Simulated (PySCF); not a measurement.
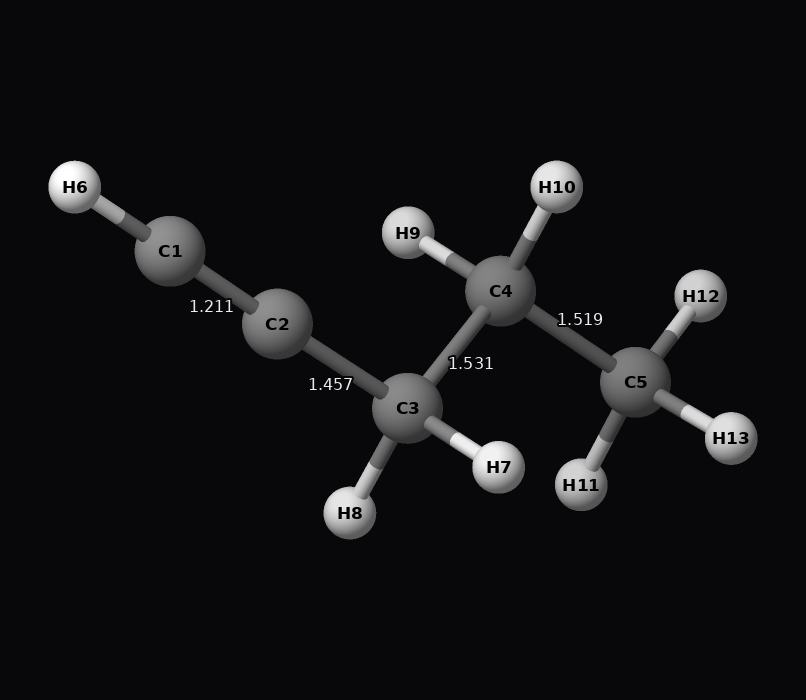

The numbers beside the sticks are distances in Å. Sticks don't show bond order. The computed structure is the end point of a PBE0-D3(BJ)/def2-SVP optimisation. No frequency run is at hand to confirm it as a minimum.

Q: Which of the marked bonds are single, double, triple or aromatic?

A: C1–C2 triple; C2–C3 single; C3–C4 single; C4–C5 single.

Q: Give the structure as SMILES.

A: C#CCCC

Run time: the PBE0-D3(BJ)/def2-SVP geometry optimisation behind this (13 atoms in its input) took 14 s on one thread (processor not recorded).
